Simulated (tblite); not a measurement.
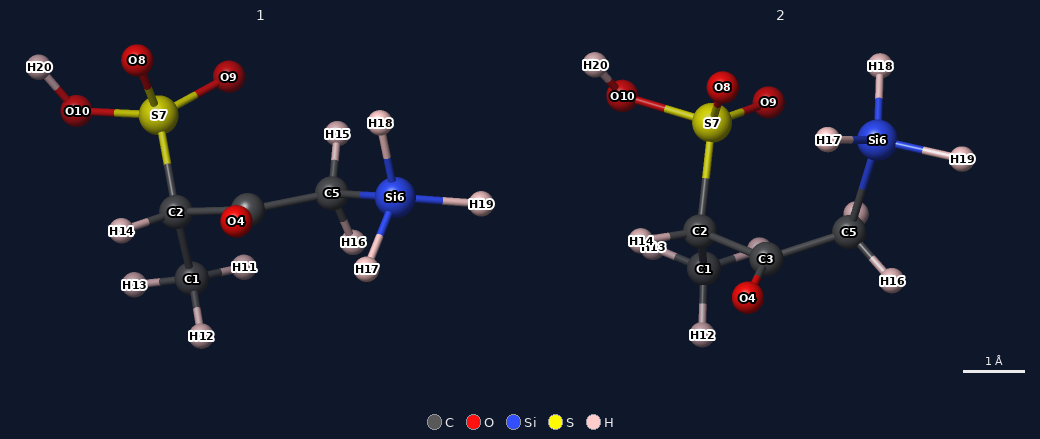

Two geometries of C4H10O4SSi, drawn at one scale. One is the start of a relaxation, the other its converged end. The picture is a ball-and-stick view, seen at a tilt.

Computed with GFN2-xTB geometry optimisation, gas phase (tblite 0.8.0). 

Which one is relaxed?

Answer. Structure 2 is the relaxed one. H17 moves most after the best rigid fit: 2.35 Å. Largest moves by element: H 2.35 Å, O 1.29 Å, Si 1.17 Å, C 0.80 Å, S 0.72 Å. Some distances before and after: O4–Si6 2.644 → 3.358 Å, S7–O8 1.529 → 1.435 Å, S7–O10 1.690 → 1.616 Å, C5–Si6 1.879 → 1.946 Å. Bond angles that change, for instance: O8–S7–O9 106.1° → 118.5°, C2–S7–O10 113.2° → 101.4°, C1–C2–C3 106.9° → 115.5°. Among other motions, groups turn about C3–C5 by about 75°, C5–Si6 by about 25°, C2–S7 by about 20°. Over 245 geometry steps the energy falls by 1.390 eV. Cost: 8.2 s on 1 thread of Intel(R) Xeon(R) Processor @ 2.50GHz, on a shared host.
